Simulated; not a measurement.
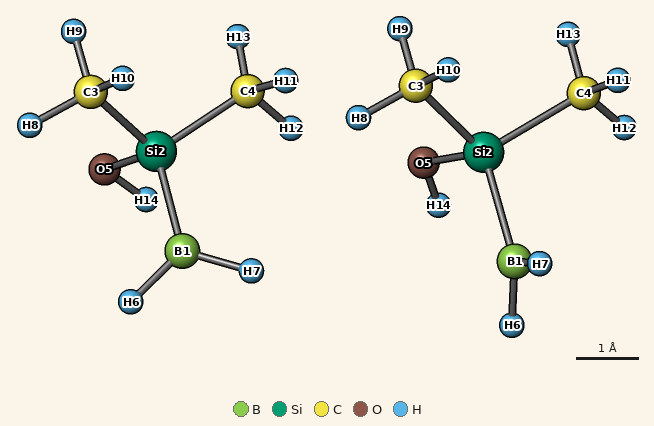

Two geometries of C₂H₉BOSi, drawn at one scale. One is the start of a relaxation, the other its converged end. The picture is a ball-and-stick view, seen at a tilt.

Method: RKS BLYP-D4/6-31G. (no spin polarisation; force threshold 0.02 eV/Å; at most 40 steps)

Which of the two is the end point?

Answer. The right one is the relaxed one. The run prepares the start of a later molecular dynamics calculation, from a guessed geometry. H6 moves most after the best rigid fit: 1.31 Å. By element the largest moves are H 1.31 Å, B 0.19 Å, O 0.18 Å, C 0.15 Å, Si 0.04 Å. Near-neighbour distances that change, for instance: B1–Si2 1.880 → 2.029 Å, Si2–C4 1.817 → 1.938 Å, Si2–C3 1.836 → 1.919 Å, C4–H13 1.033 → 1.103 Å. Bond angles that change, for instance: Si2–O5–H14 102.3° → 118.8°, C3–Si2–O5 109.5° → 102.8°, Si2–C4–H13 115.4° → 108.9°. Among other motions, groups turn about B1–Si2 by about 75°. The energy falls by 20.4 kcal/mol in 18 accepted moves (22 points after the start). Largest force component: 4 eV/Å at the start, 0.017 eV/Å at the end. The line search rejected the trial steps at points 3, 13, 16, 20 of the run, counted from 0. The forces were under the threshold at step 15 (counted from 0), but the run went on from there. Cost: 2.3 min on 1 thread of Intel(R) Xeon(R) Processor @ 2.70GHz, with other jobs on the host, peak memory 0.17 GiB.
